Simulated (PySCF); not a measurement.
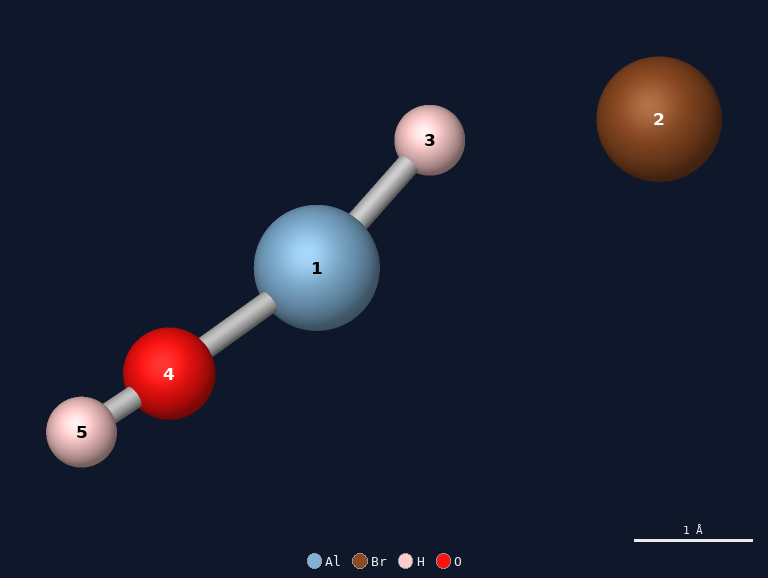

Simulated data, not a measurement (program: PySCF).

Atoms carry their numbers in the input. Geometry: start.

List the bonds and their lengths.

```tsv
bond	length (Å)
Al1–H3	1.522
Al1–O4	1.637
O4–H5	0.952
```

The PBE0-D4/def2-SVP run behind this (5 atoms in its input) needed 40 s (wall time) on 4 threads of Arm Neoverse N1. The host was shared with other jobs, which can slow a run.
